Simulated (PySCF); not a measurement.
C₂H₉BN₂Si₂ (SMILES C#CBN([SiH3])[SiH2]N)

```yaml
atoms:
  - { symbol: C, position_ang: [3.3585, 0.7025, 0.8971] }
  - { symbol: C, position_ang: [2.1753, 0.7843, 0.6866] }
  - { symbol: B, position_ang: [0.6864, 0.9083, 0.4223] }
  - { symbol: N, position_ang: [-0.1102, -0.2430, 0.2503] }
  - { symbol: Si, position_ang: [0.6355, -1.8306, 0.3524] }
  - { symbol: Si, position_ang: [-1.8419, -0.1355, -0.0684] }
  - { symbol: N, position_ang: [-2.5194, 1.4431, -0.1197] }
  - { symbol: H, position_ang: [4.3926, 0.6332, 1.0816] }
  - { symbol: H, position_ang: [0.2049, 1.9806, 0.3623] }
  - { symbol: H, position_ang: [1.1630, -2.0183, 1.7054] }
  - { symbol: H, position_ang: [-0.4245, -2.8036, 0.0770] }
  - { symbol: H, position_ang: [1.6901, -1.9249, -0.6578] }
  - { symbol: H, position_ang: [-2.0657, -0.6959, -1.4007] }
  - { symbol: H, position_ang: [-2.5282, -0.8150, 1.0292] }
  - { symbol: H, position_ang: [-2.2034, 2.0738, -0.8388] }
  - { symbol: H, position_ang: [-2.6210, 1.9499, 0.7449] }
```

Geometry: GFN2-xTB.

Method: PySCF 2.14.0, PBE0/pcSseg-1, SCF density, gas phase, non-relativistic.

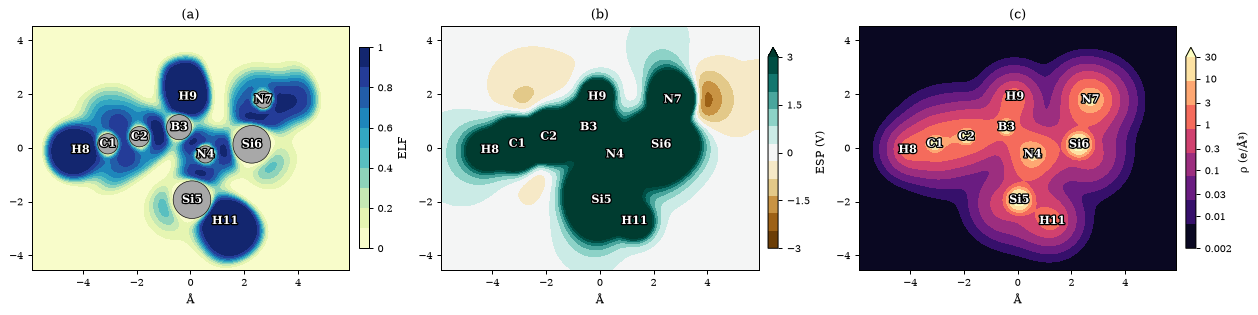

Figure 1. (a) ELF; (b) electrostatic potential; (c) total electron density on the plane of atoms N4, B3 and H9. Grey discs cover the atomic cores in the ELF map.

What do the fields say about this system?

Answer. The section cuts through C, B, N, Si and H sites.
C–C (1.20 Å): ρ at the midpoint is about 2.8 e/Å³; the ELF peaks at about 0.85 between the atoms; a short, multiple covalent bond.
B–N (1.41 Å): ρ is about 1.8 e/Å³ halfway; the ELF peaks at about 0.90 between the atoms (a short, strongly polar bond).
C–B (1.52 Å): the density is about 1.5 e/Å³ at the midpoint; the ELF peaks at about 1 between the atoms; localised, covalent bonding.
Si–N (1.72 Å): the density is about 1.1 e/Å³ at the midpoint; the ELF peaks at about 0.90 between the atoms; a polar covalent bond.
Si–N (1.76 Å): ρ is about 1 e/Å³ halfway; the ELF peaks at about 0.90 between the atoms: a polar covalent bond.
The ELF also peaks beside N7, away from the bonds: lone-pair regions.
In this plane, outside the dense part of the molecule, the potential is most negative (−2.1 V) near N7.

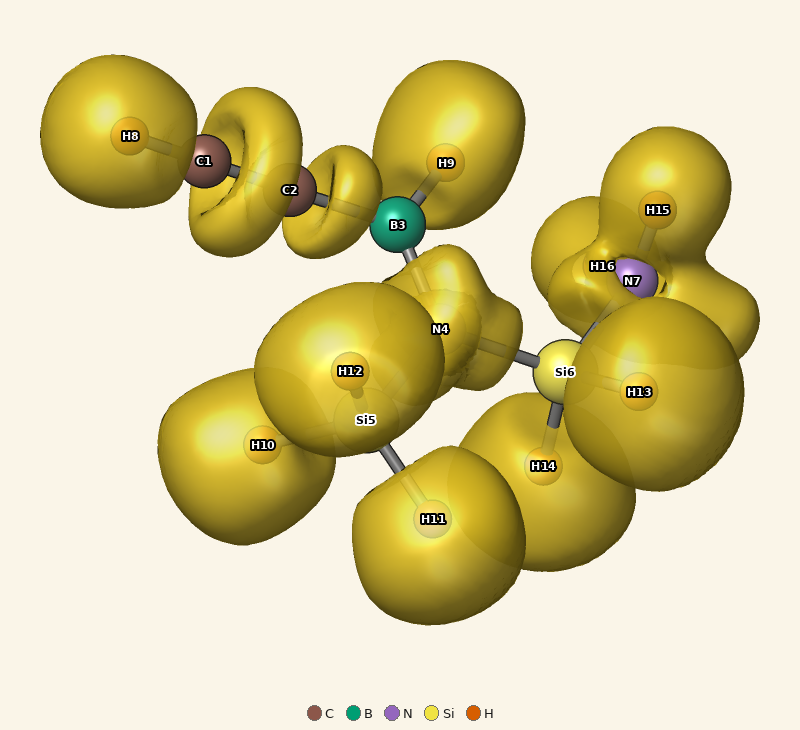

Figure 2. Isosurface of the ELF at 0.75 (yellow), seen at a tilt. Core shells and regions of very low density are left out.

Where are the electrons localised?

Answer. At this value the surface marks out one region between bonded B–C atoms (shared pairs), one region between bonded C–C atoms (shared pairs), seven regions around hydrogen nuclei, one region on N in which the atom's valence shell and bonds are merged and one joined region spread over several atoms (H, N), in which their bonds and any lone pairs are merged.

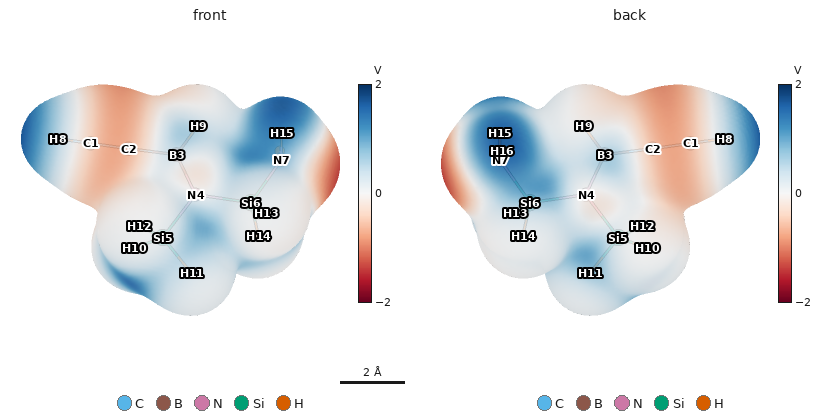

Figure 3. The electrostatic potential painted on the density surface at 0.002 e/bohr³, seen from the front and from behind; the colour scale runs from red (negative) to blue (positive).

Where is the surface potential most negative and most positive?

Answer. The most negative region (about −1.3 V) lies over N7, the most positive (about +1.7 V) over H8, H15 and H16. N7 is a likely acceptor of a hydrogen bond.

The PBE0/pcSseg-1 NMR shielding run behind this (16 atoms in its input) needed 58 s on one thread of Arm Neoverse N1, with a peak memory of 0.95 GiB. The host was shared with other jobs.
